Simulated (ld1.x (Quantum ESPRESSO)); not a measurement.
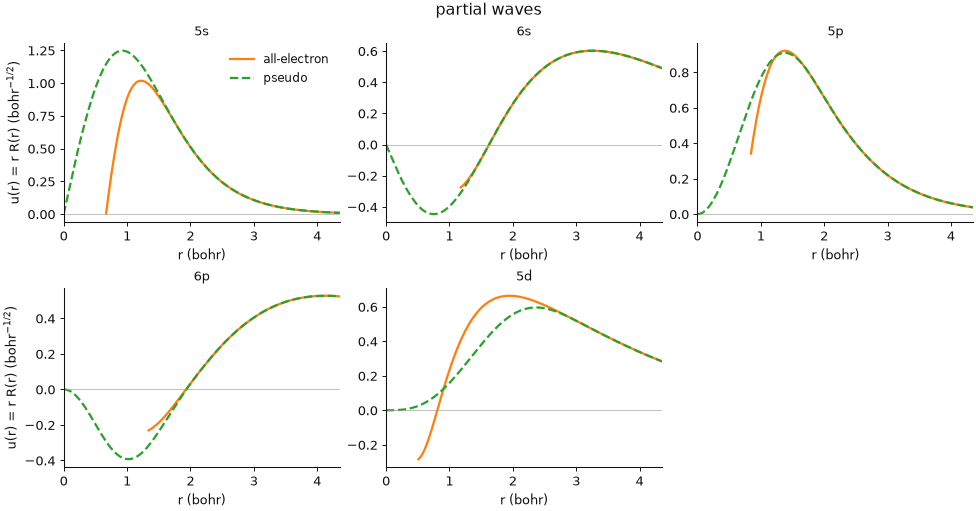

**Figure 1.** All-electron valence functions (solid) with their pseudo partners (dashed). The innermost oscillations of some all-electron curves aren't drawn. Reference configuration 5s2 5p6 5d1 6s1 6p0.

- Matching radii: 5s at 1.90 bohr; 6s at 1.90 bohr; 5p at 2.30 bohr; 6p at 2.30 bohr; 5d at 3.35 bohr. The curves merge smoothly, so the plot gives these only roughly.
- Nodes of the pseudo-waves: 5s has no node; 6s has a node at about 1.6 bohr; 5p has no node; 6p has a node at about 1.9 bohr; 5d has no node. A node in 6s and 6p is allowed, since a lower shell of the same l is also in the valence. The potential isn't sound: the pseudo-atom misses its own reference levels by up to 1.05 eV; its overlap operator has a negative eigenvalue, -6.2. In the spherical-Bessel test 5s stands at −5.153 Ry at the top cutoff of 400 Ry against −4.006 Ry all-electron and −4.057 Ry from the radial solver of ld1.x; 6s stands at −0.651 Ry at the top cutoff of 400 Ry against −0.672 Ry all-electron and −0.595 Ry from the radial solver of ld1.x. No cutoff can be given, and the search for ghost states has no verdict. The p and d channels couldn't be tested for ghost states or cutoffs, since the overlap operator isn't positive definite there.

## Pseudopotential generation for Eu (part 1 of 2)

- system: europium (Eu, Z = 63), core [Kr] 4d10 4f6, reference valence 5s2 5p6 5d1 6s1 6p0 (an ion of charge +1), valence charge 11.
- method: ultrasoft potential, PBE, scalar-relativistic, made with ld1.x (Quantum ESPRESSO) 7.5

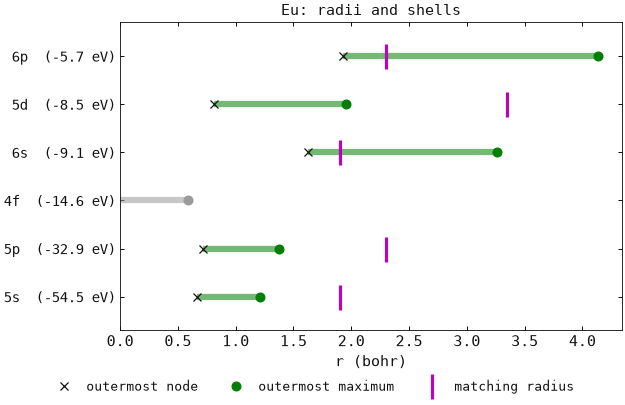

**Figure 2.** Outer shells of the all-electron reference atom: each bar runs from the outermost node (or the nucleus) to the outermost maximum of u(r); the tick is the radius chosen for the pseudo-wave. Shells without a tick have no pseudo-wave of their own. Levels, nodes and maxima are from ld1.x, scalar-relativistic.

- Radii against the shells: 5s: 1.90 bohr, outside the maximum; 5p: 2.30 bohr, outside the maximum; 6s: 1.90 bohr, between node and maximum; 5d: 3.35 bohr, outside the maximum; 6p: 2.30 bohr, between node and maximum.

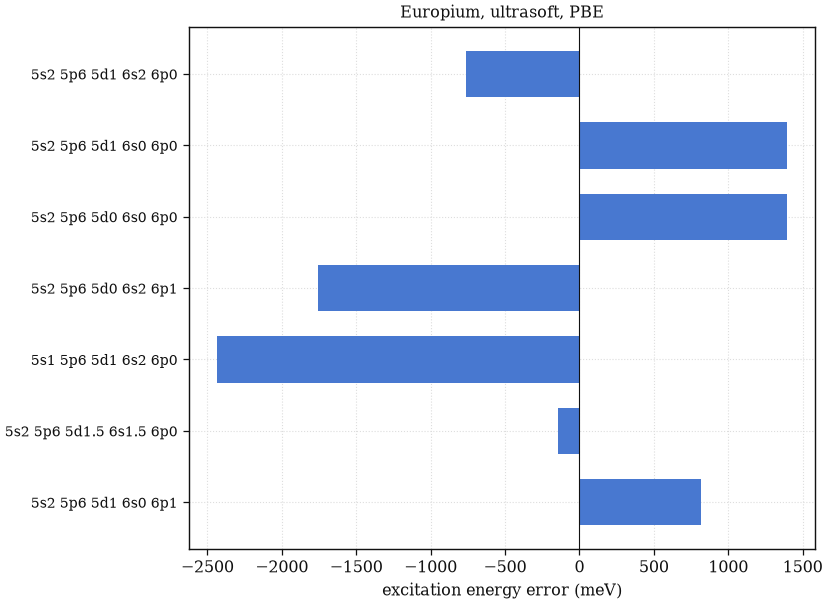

**Figure 3.** Errors, all-electron minus pseudo, of the energies of valence configurations relative to the unpolarised reference 5s2 5p6 5d1 6s1 6p0.

- Worst configuration: 5s1 5p6 5d1 6s2 6p0 (charge +1): the error is -2434 meV on an all-electron energy of +47.19 eV relative to the reference, or 5.2 %. Note that the pseudo-atom misses its own reference levels by up to 1.05 eV.
- Errors in meV: 5s2 5p6 5d1 6s2 6p0: -765; 5s2 5p6 5d1 6s0 6p0: +1394; 5s2 5p6 5d0 6s0 6p0: +1393; 5s2 5p6 5d0 6s2 6p1: -1758; 5s1 5p6 5d1 6s2 6p0: -2434; 5s2 5p6 5d1.5 6s1.5 6p0: -145; 5s2 5p6 5d1 6s0 6p1: +817.
- Configurations within 10 meV and within 50 meV: 0 and 0 of 7. The potential isn't sound: its overlap operator has a negative eigenvalue, -6.2.

These pictures come from the run below.

**Input file**
```
 &input
   title='Eu', zed=63., rel=1, dft='PBE', iswitch=3,
   config='[Xe] 4f6 5d1 6s1 6p0',
   nld=3, rlderiv=3.65, eminld=-6.0, emaxld=5.0, deld=0.02
 /
 &inputp
   pseudotype=3, tm=.true., lloc=-1, rcloc=1.50,
   nlcc=.true., rcore=1.05,
   file_pseudopw='Eu.UPF', file_wfcaegen='ae.wfc', file_wfcncgen='nc.wfc', file_beta='beta', file_chi='chi', file_wfcusgen='us.wfc'
 /
6
5S  1  0   2.00   0.00  1.75  1.90  0.0
6S  2  0   1.00   0.00  1.75  1.90  0.0
5P  2  1   6.00   0.00  2.10  2.30  0.0
6P  3  1   0.00   0.00  2.10  2.30  0.0
5D  3  2   1.00   0.00  2.85  3.35  0.0
5D  3  2   0.00   0.15  2.85  3.35  0.0
 &test
   configts(1)='5s2 5p6 5d1 6s1 6p0'
 /
```

**Input of the test run**
```
 &input
   title='Eu', zed=63., rel=1, dft='PBE', iswitch=2,
   config='[Xe] 4f6 5d1 6s1 6p0'
 /
 &test
   file_pseudo='Eu.UPF', nconf=8,
   configts(1)='5s2 5p6 5d1 6s1 6p0',
   configts(2)='5s2 5p6 5d1 6s2 6p0',
   configts(3)='5s2 5p6 5d1 6s0 6p0',
   configts(4)='5s2 5p6 5d0 6s0 6p0',
   configts(5)='5s2 5p6 5d0 6s2 6p1',
   configts(6)='5s1 5p6 5d1 6s2 6p0',
   configts(7)='5s2 5p6 5d1.5 6s1.5 6p0',
   configts(8)='5s2 5p6 5d1 6s0 6p1'
 /
```

Run as:
```bash
ld1.x < Eu.in > Eu.out
```

**Output**
```
     Program LD1 v.7.5
     --------------------------- All-electron run ----------------------------

     Eu
     scalar relativistic calculation

     atomic number is 63.00
     dft =PBE   lsd =0 sic =0 latt =0  beta=0.20 tr2=1.0E-14
     Exchange-correlation= PBE
                           (   1   4   3   4   0   0   0)
     mesh =1261 r(mesh) = 100.16965 a.u. xmin = -7.00 dx = 0.01250
     1 Ry =  13.60569312 eV, c = 137.03599908

     n l     nl                  e(Ry)          e(Ha)          e(eV)
     1 0     1S 1( 2.00)     -3556.1589     -1778.0795    -48384.0074
     2 0     2S 1( 2.00)      -584.7698      -292.3849     -7956.1983
     2 1     2P 1( 6.00)      -521.0716      -260.5358     -7089.5400
     3 0     3S 1( 2.00)      -129.4889       -64.7444     -1761.7857
     3 1     3P 1( 6.00)      -109.6695       -54.8347     -1492.1296
     4 0     4S 1( 2.00)       -26.4926       -13.2463      -360.4497
     4 1     4P 1( 6.00)       -19.9634        -9.9817      -271.6161
     3 2     3D 1(10.00)       -83.1837       -41.5918     -1131.7717
     5 0     5S 1( 2.00)        -4.0055        -2.0028       -54.4979
     5 1     5P 1( 6.00)        -2.4181        -1.2091       -32.9006
     4 2     4D 1(10.00)       -10.8670        -5.4335      -147.8535
     4 3     4F 1( 6.00)        -1.0755        -0.5377       -14.6328
     5 2     5D 1( 1.00)        -0.6218        -0.3109        -8.4600
     6 0     6S 1( 1.00)        -0.6723        -0.3361        -9.1469
     6 1     6P 1( 0.00)        -0.4183        -0.2091        -5.6907

     final scf error:  4.3E-15 reached in  36 iterations

     Etot =  -21687.403565 Ry,  -10843.701782 Ha, -295072.157540 eV

     Ekin =   23236.667884 Ry,   11618.333942 Ha,  316150.972433 eV
     Encl =  -52807.874244 Ry,  -26403.937122 Ha, -718487.731444 eV
     Eh   =    8366.809681 Ry,    4183.404841 Ha,  113836.244942 eV
     Exc  =    -483.006886 Ry,    -241.503443 Ha,   -6571.643472 eV

     normalization and overlap integrals

     s(1S/1S) =  1.000000  <r> =   0.0223  <r2> =    0.0007  r(max) =   0.0142
     s(2S/2S) =  1.000000  <r> =   0.0951  <r2> =    0.0107  r(max) =   0.0806
     s(2P/2P) =  1.000000  <r> =   0.0839  <r2> =    0.0086  r(max) =   0.0652
     s(3S/3S) =  1.000000  <r> =   0.2496  <r2> =    0.0712  r(max) =   0.2275
     s(3P/3P) =  1.000000  <r> =   0.2480  <r2> =    0.0713  r(max) =   0.2247
     s(4S/4S) =  1.000000  <r> =   0.5653  <r2> =    0.3605  r(max) =   0.5256
     s(4P/4P) =  1.000000  <r> =   0.5982  <r2> =    0.4069  r(max) =   0.5526
     s(3D/3D) =  1.000000  <r> =   0.2260  <r2> =    0.0600  r(max) =   0.1839
     s(5S/5S) =  1.000000  <r> =   1.3591  <r2> =    2.0767  r(max) =   1.2145
     s(5P/5P) =  1.000000  <r> =   1.5861  <r2> =    2.8549  r(max) =   1.3763
     s(4D/4D) =  1.000000  <r> =   0.6512  <r2> =    0.4919  r(max) =   0.5737
     s(4F/4F) =  1.000000  <r> =   0.8919  <r2> =    1.0449  r(max) =   0.5882
     s(5D/5D) =  1.000000  <r> =   2.5751  <r2> =    7.8984  r(max) =   1.9530
     s(6S/6S) =  1.000000  <r> =   3.7096  <r2> =   15.4631  r(max) =   3.2605
     s(6P/6P) =  1.000000  <r> =   4.7316  <r2> =   25.1846  r(max) =   4.1345

     ------------------------ End of All-electron run ------------------------

     --------------------- Generating US pseudopotential ---------------------

      Generating local potential from pseudized AE potential:
      Matching radius rcloc =   1.5000

      Local pseudo, rcloc= 1.502 Estimated cut-off energy=    10.85 Ry

      Computing core charge for nlcc:

       r > 1.06 : true rho core
       r < 1.06 : rho core = a sin(br)/r    a=  17.55  b=   2.52

      Integrated core pseudo-charge :  10.32

      Wfc   5S  rcut= 1.745  Using Troullier-Martins method
      Wfc-us  5S rcutus= 1.881  Estimated cut-off energy=    14.97 Ry

      Wfc   6S  rcut= 1.745  Using Troullier-Martins method
      Wfc-us  6S rcutus= 1.881  Estimated cut-off energy=    28.33 Ry

      Wfc   5P  rcut= 2.079  Using Troullier-Martins method
      Wfc-us  5P rcutus= 2.298  Estimated cut-off energy=    15.95 Ry

      Wfc   6P  rcut= 2.079  Using Troullier-Martins method
      Wfc-us  6P rcutus= 2.298  Estimated cut-off energy=    28.75 Ry

      Wfc   5D  rcut= 2.877  Using Troullier-Martins method
      Wfc-us  5D rcutus= 3.343  Estimated cut-off energy=    10.45 Ry
     Message from routine find_coeff:
     giving up minimization, the error is still 0.2020E+03

      Wfc   5D  rcut= 2.877  Using Troullier-Martins method
      Wfc-us  5D rcutus= 3.343  Estimated cut-off energy=    18.25 Ry

     ------------------- End of pseudopotential generation -------------------

     --------------------------- All-electron run ----------------------------

     Eu
     scalar relativistic calculation

     atomic number is 63.00
     dft =PBE   lsd =0 sic =0 latt =0  beta=0.20 tr2=1.0E-14
     Exchange-correlation= PBE
                           (   1   4   3   4   0   0   0)
     mesh =1261 r(mesh) = 100.16965 a.u. xmin = -7.00 dx = 0.01250
     1 Ry =  13.60569312 eV, c = 137.03599908

     n l     nl                  e(Ry)          e(Ha)          e(eV)
     1 0     1S 1( 2.00)     -3556.1589     -1778.0795    -48384.0074
     2 0     2S 1( 2.00)      -584.7698      -292.3849     -7956.1983
     2 1     2P 1( 6.00)      -521.0716      -260.5358     -7089.5400
     3 0     3S 1( 2.00)      -129.4889       -64.7444     -1761.7857
     3 1     3P 1( 6.00)      -109.6695       -54.8347     -1492.1296
     4 0     4S 1( 2.00)       -26.4926       -13.2463      -360.4497
     4 1     4P 1( 6.00)       -19.9634        -9.9817      -271.6161
     3 2     3D 1(10.00)       -83.1837       -41.5918     -1131.7717
     5 0     5S 1( 2.00)        -4.0055        -2.0028       -54.4979
     5 1     5P 1( 6.00)        -2.4181        -1.2091       -32.9006
     4 2     4D 1(10.00)       -10.8670        -5.4335      -147.8535
     4 3     4F 1( 6.00)        -1.0755        -0.5377       -14.6328
     5 2     5D 1( 1.00)        -0.6218        -0.3109        -8.4600
     6 0     6S 1( 1.00)        -0.6723        -0.3361        -9.1469
     6 1     6P 1( 0.00)        -0.4183        -0.2091        -5.6907

     final scf error:  4.3E-15 reached in  36 iterations

     Etot =  -21687.403565 Ry,  -10843.701782 Ha, -295072.157540 eV

     Ekin =   23236.667884 Ry,   11618.333942 Ha,  316150.972433 eV
     Encl =  -52807.874244 Ry,  -26403.937122 Ha, -718487.731444 eV
     Eh   =    8366.809681 Ry,    4183.404841 Ha,  113836.244942 eV
     Exc  =    -483.006886 Ry,    -241.503443 Ha,   -6571.643472 eV

     normalization and overlap integrals

     s(1S/1S) =  1.000000  <r> =   0.0223  <r2> =    0.0007  r(max) =   0.0142
     s(2S/2S) =  1.000000  <r> =   0.0951  <r2> =    0.0107  r(max) =   0.0806
     s(2P/2P) =  1.000000  <r> =   0.0839  <r2> =    0.0086  r(max) =   0.0652
     s(3S/3S) =  1.000000  <r> =   0.2496  <r2> =    0.0712  r(max) =   0.2275
     s(3P/3P) =  1.000000  <r> =   0.2480  <r2> =    0.0713  r(max) =   0.2247
     s(4S/4S) =  1.000000  <r> =   0.5653  <r2> =    0.3605  r(max) =   0.5256
     s(4P/4P) =  1.000000  <r> =   0.5982  <r2> =    0.4069  r(max) =   0.5526
     s(3D/3D) =  1.000000  <r> =   0.2260  <r2> =    0.0600  r(max) =   0.1839
     s(5S/5S) =  1.000000  <r> =   1.3591  <r2> =    2.0767  r(max) =   1.2145
     s(5P/5P) =  1.000000  <r> =   1.5861  <r2> =    2.8549  r(max) =   1.3763
     s(4D/4D) =  1.000000  <r> =   0.6512  <r2> =    0.4919  r(max) =   0.5737
     s(4F/4F) =  1.000000  <r> =   0.8919  <r2> =    1.0449  r(max) =   0.5882
     s(5D/5D) =  1.000000  <r> =   2.5751  <r2> =    7.8984  r(max) =   1.9530
     s(6S/6S) =  1.000000  <r> =   3.7096  <r2> =   15.4631  r(max) =   3.2605
     s(6P/6P) =  1.000000  <r> =   4.7316  <r2> =   25.1846  r(max) =   4.1345

     ------------------------ End of All-electron run ------------------------

     Computing logarithmic derivative in   3.67163
     Computing logarithmic derivative in   3.67163
     Computing the partial wave expansion
     R is outside the sphere for l=    0 j= 0.00
     R is outside the sphere for l=    0 j= 0.00
     R is outside the sphere for l=    1 j= 0.00
     R is outside the sphere for l=    1 j= 0.00
     R is outside the sphere for l=    2 j= 0.00
     R is outside the sphere for l=    2 j= 0.00

     ---------------------- Testing the pseudopotential ----------------------

     Eu
     scalar relativistic calculation

     atomic number is 63.00   valence charge is 11.00
     dft =PBE   lsd =0 sic =0 latt =0  beta=0.20 tr2=1.0E-14
     mesh =1261 r(mesh) = 100.16965 xmin = -7.00 dx = 0.01250

     n l     nl             e AE (Ry)        e PS (Ry)    De AE-PS (Ry)
     1 0     5S   1( 2.00)       -4.00552       -4.05730        0.05177  !
     2 1     5P   1( 6.00)       -2.41815       -2.46677        0.04862  !
     3 2     5D   1( 1.00)       -0.62180       -0.65809        0.03629  !
     2 0     6S   1( 1.00)       -0.67229       -0.59527       -0.07701  !
     3 1     6P   1( 0.00)       -0.41826       -0.39629       -0.02196  !

     eps = 1.9E-15  iter = 19

     Etot =  -21687.403565 Ry,  -10843.701782 Ha, -295072.157540 eV
     Etotps =   -90.493024 Ry,     -45.246512 Ha,   -1231.220318 eV

     Ekin =      23.017710 Ry,      11.508855 Ha,     313.171897 eV
     Encl =    -145.845245 Ry,     -72.922622 Ha,   -1984.325645 eV
     Ehrt =      50.065858 Ry,      25.032929 Ha,     681.180694 eV
     Ecxc =     -29.892421 Ry,     -14.946211 Ha,    -406.707109 eV
     (Ecc =     -17.978484 Ry,      -8.989242 Ha,    -244.609739 eV)
     Epseu=      12.161074 Ry,       6.080537 Ha,     165.459845 eV

     ---------------------- End of pseudopotential test ----------------------
```

**Output of the test run (extracts)**
```
     ---------------------- Testing the pseudopotential ----------------------

     Eu
     scalar relativistic calculation

     atomic number is 63.00   valence charge is 11.00
     dft =PBE   lsd =0 sic =0 latt =0  beta=0.20 tr2=1.0E-14
     mesh =1261 r(mesh) = 100.16965 xmin = -7.00 dx = 0.01250

     n l     nl             e AE (Ry)        e PS (Ry)    De AE-PS (Ry)
     1 0     5S   1( 2.00)       -4.00552       -4.05730        0.05177  !
     2 1     5P   1( 6.00)       -2.41815       -2.46677        0.04862  !
     3 2     5D   1( 1.00)       -0.62180       -0.65809        0.03629  !
     2 0     6S   1( 1.00)       -0.67229       -0.59527       -0.07701  !
     3 1     6P   1( 0.00)       -0.41826       -0.39629       -0.02196  !

     eps = 1.9E-15  iter = 19

     Etot =  -21687.403565 Ry,  -10843.701782 Ha, -295072.157539 eV
     Etotps =   -90.493024 Ry,     -45.246512 Ha,   -1231.220318 eV

     Ekin =      23.017710 Ry,      11.508855 Ha,     313.171897 eV
     Encl =    -145.845245 Ry,     -72.922622 Ha,   -1984.325645 eV
     Ehrt =      50.065858 Ry,      25.032929 Ha,     681.180694 eV
     Ecxc =     -29.892421 Ry,     -14.946211 Ha,    -406.707109 eV
     (Ecc =     -17.978484 Ry,      -8.989242 Ha,    -244.609739 eV)
     Epseu=      12.161074 Ry,       6.080537 Ha,     165.459845 eV

     ---------------------- End of pseudopotential test ----------------------

     ---------------------- Testing the pseudopotential ----------------------

     Eu
     scalar relativistic calculation

     atomic number is 63.00   valence charge is 11.00
     dft =PBE   lsd =0 sic =0 latt =0  beta=0.20 tr2=1.0E-14
     mesh =1261 r(mesh) = 100.16965 xmin = -7.00 dx = 0.01250

     n l     nl             e AE (Ry)        e PS (Ry)    De AE-PS (Ry)
     1 0     5S   1( 2.00)       -3.54433       -3.62464        0.08031  !
     2 1     5P   1( 6.00)       -1.95760       -2.03736        0.07976  !
     3 2     5D   1( 1.00)       -0.19396       -0.25504        0.06108  !
     2 0     6S   1( 2.00)       -0.29836       -0.26057       -0.03779  !
     3 1     6P   1( 0.00)       -0.09807       -0.10143        0.00336

     eps = 8.0E-15  iter = 25

     Etot =  -21687.884905 Ry,  -10843.942453 Ha, -295078.706505 eV
     Etotps =   -90.918161 Ry,     -45.459080 Ha,   -1237.004591 eV
     dEtot_ae =      -0.481340 Ry
     dEtot_ps =      -0.425136 Ry,   Delta E=      -0.056204 Ry

     Ekin =      23.705261 Ry,      11.852630 Ha,     322.526503 eV
     Encl =    -150.883469 Ry,     -75.441735 Ha,   -2052.874179 eV
     Ehrt =      54.496425 Ry,      27.248212 Ha,     741.461630 eV
     Ecxc =     -30.201496 Ry,     -15.100748 Ha,    -410.912285 eV
     (Ecc =     -17.978484 Ry,      -8.989242 Ha,    -244.609739 eV)
     Epseu=      11.965119 Ry,       5.982560 Ha,     162.793740 eV

     ---------------------- End of pseudopotential test ----------------------

     ---------------------- Testing the pseudopotential ----------------------

     Eu
     scalar relativistic calculation

     atomic number is 63.00   valence charge is 11.00
     dft =PBE   lsd =0 sic =0 latt =0  beta=0.20 tr2=1.0E-14
     mesh =1261 r(mesh) = 100.16965 xmin = -7.00 dx = 0.01250

     n l     nl             e AE (Ry)        e PS (Ry)    De AE-PS (Ry)
     1 0     5S   1( 2.00)       -4.54576       -4.56749        0.02173  !
     2 1     5P   1( 6.00)       -2.95465       -2.96995        0.01531  !
     3 2     5D   1( 1.00)       -1.11460       -1.11948        0.00488
     2 0     6S   1( 0.00)       -1.08992       -0.95999       -0.12993  !
     3 1     6P   1( 0.00)       -0.78143       -0.72007       -0.06136  !

     eps = 9.3E-16  iter = 12

     Etot =  -21686.526342 Ry,  -10843.263171 Ha, -295060.222311 eV
     Etotps =   -89.718270 Ry,     -44.859135 Ha,   -1220.679245 eV
     dEtot_ae =       0.877223 Ry
     dEtot_ps =       0.774755 Ry,   Delta E=       0.102468 Ry

     Ekin =      21.520758 Ry,      10.760379 Ha,     292.804835 eV
     Encl =    -139.786119 Ry,     -69.893060 Ha,   -1901.887038 eV
     Ehrt =      45.312882 Ry,      22.656441 Ha,     616.513163 eV
     Ecxc =     -29.564200 Ry,     -14.782100 Ha,    -402.241436 eV
     (Ecc =     -17.978484 Ry,      -8.989242 Ha,    -244.609739 eV)
     Epseu=      12.798409 Ry,       6.399205 Ha,     174.131232 eV

     ---------------------- End of pseudopotential test ----------------------
```

(Continued in part 2.) Outcome of the run: generated, but the overlap operator is not positive, so unusable; the Bessel test doesn't meet the 5s level; the pseudo-atom misses its reference levels by up to 1.05 eV (6s).

The run behind this took 3.6 s on one thread (processor not recorded).
